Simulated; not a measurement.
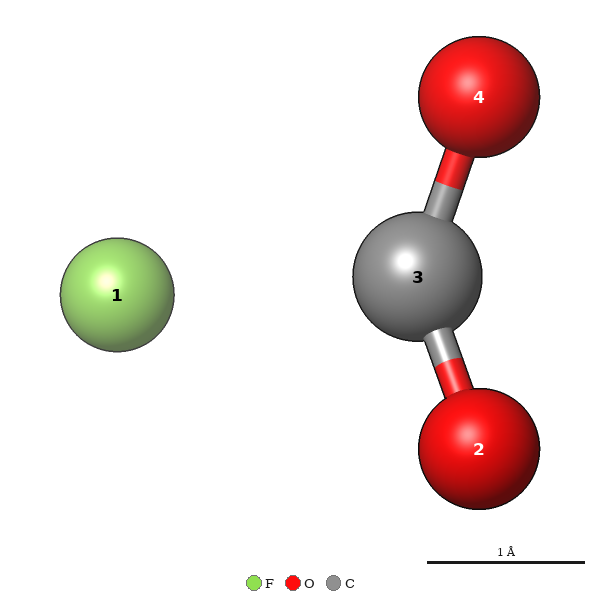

(Drawn from a calculation with the program.)

Orthographic view. Distant atoms are faded towards the background colour. The species has charge −1 and is a spin singlet. Geometry: a pair of rigid molecules at a changed separation.

Give the distance matrix in Å.

```
atom    F1    O2    C3    O4
  F1  0.00                  
  O2  2.88  0.00            
  C3  2.20  1.22  0.00      
  O4  2.88  2.27  1.22  0.00
```

The PBE-D4/def2-TZVPPD run behind this (4 atoms in its input) took 1.1 s on 2 threads of Arm Neoverse V1. The host was shared, and the program was a development build.
